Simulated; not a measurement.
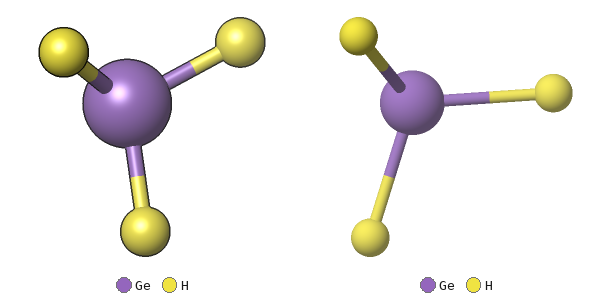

Both panels show the same species.

The species is neutral and a spin doublet.

Question: Which formula does it have?

Answer: GeH3, 4 atoms: 1 germanium and 3 hydrogen.

Question: How many sets of symmetry-equivalent atoms are there?

Answer: 2: 1 Ge, 3 H.

More results for the same structure follow; atom numbers are the same in all pictures, views and colours differ. The computed structure is the end point of a PBE0-D4/def2-TZVP optimisation.

Shape

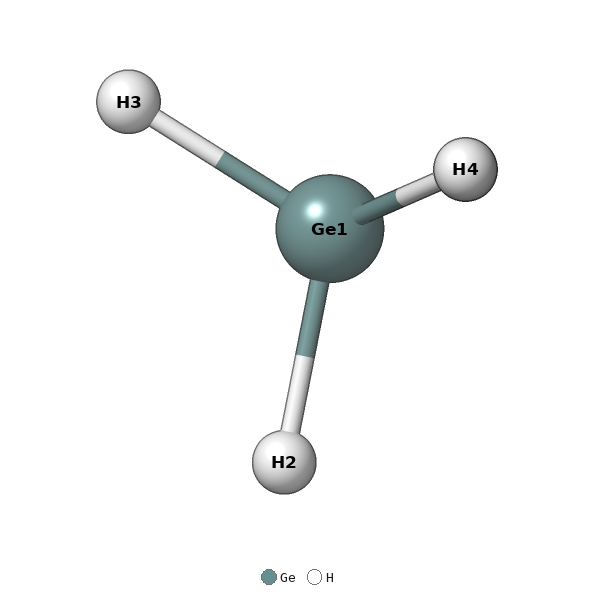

Atoms carry their numbers in the input.

Give the bond lengths.

```tsv
bond	length (Å)
Ge1–H2	1.539
Ge1–H3	1.539
Ge1–H4	1.539
```

Vibrations

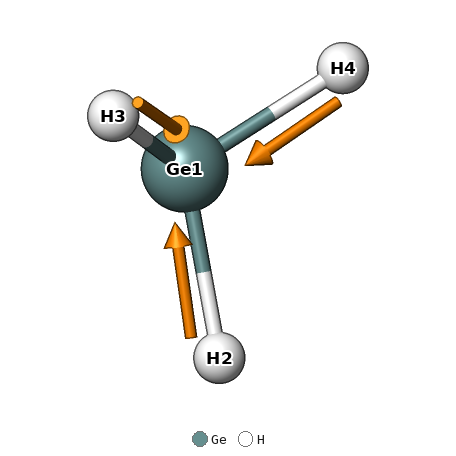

The arrows show one normal mode. Harmonic vibrations computed with UKS PBE0-D4/def2-TZVP at a stationary point of the same level.

Question: What kind of motion is it?

Answer: Mostly in-phase stretching of 3 Ge–H bonds.

Question: Estimate its harmonic wavenumber.

Answer: 2111 cm⁻¹; it is mode 4 of 6 counted from the lowest.

Charges

The questions are on Mulliken charges. Properties computed with UKS PBE0-D4/def2-TZVP.

Give the Mulliken charges atom by atom.

```json
{"atom": "Ge1", "value (e)": "−0.07"}
{"atom": "H2", "value (e)": "0.02"}
{"atom": "H3", "value (e)": "0.02"}
{"atom": "H4", "value (e)": "0.02"}
```

Electronic properties

Level of theory: UKS r2SCAN-D4/def2-TZVPP.

Question: Give the ⟨S²⟩ of the determinant at this level.

Answer: 0.754.

Mulliken values depend strongly on the basis set and can even reverse the polarity of a bond.

Wall times with 4 atoms in the input: r2SCAN-D4/def2-TZVPP, 2.4 s; PBE0-D4/def2-TZVP relaxation, 4.9 s; PBE0-D4/def2-TZVP vibrational analysis, 18 s. They ran on 4 threads of Intel Xeon at 2.5 GHz. Launch command: `dft run in.yaml --threads 4 --pin off --events-out ev --progress --plain --max-ram 9574MiB`. The times give a sense of scale, and aren't a controlled comparison. The hosts were shared, and the program was a development build.
